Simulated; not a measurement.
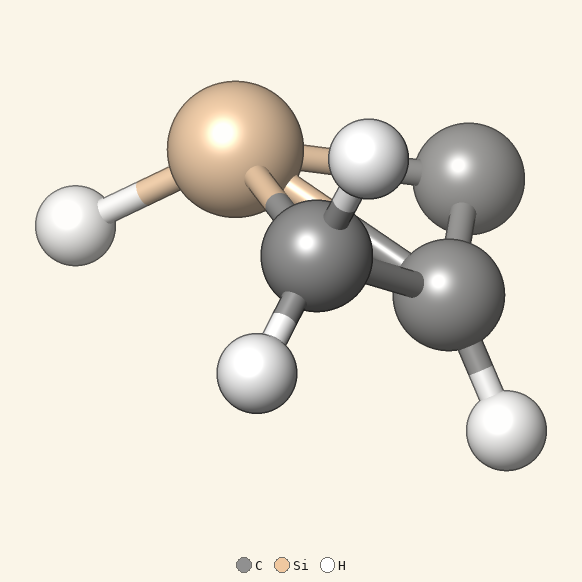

Computed geometry: PBE0-D4/def2-TZVP optimisation. No frequency run is at hand to confirm it as a minimum. Properties computed with RKS PBE0-D4/def2-TZVPP.

Question: Give the HOMO energy (Kohn–Sham orbital) at this level.

Answer: −6.28 eV.

Question: Give the LUMO energy (Kohn–Sham orbital) at this level.

Answer: −2.30 eV.

Question: Give the dispersion correction at this level.

Answer: −12.9 kJ/mol.

Cost: the PBE0-D4/def2-TZVPP run behind this (8 atoms in its input) needed 2.5 s (wall time) on 2 threads of Arm Neoverse V2. The host was shared, and the program was a development build.
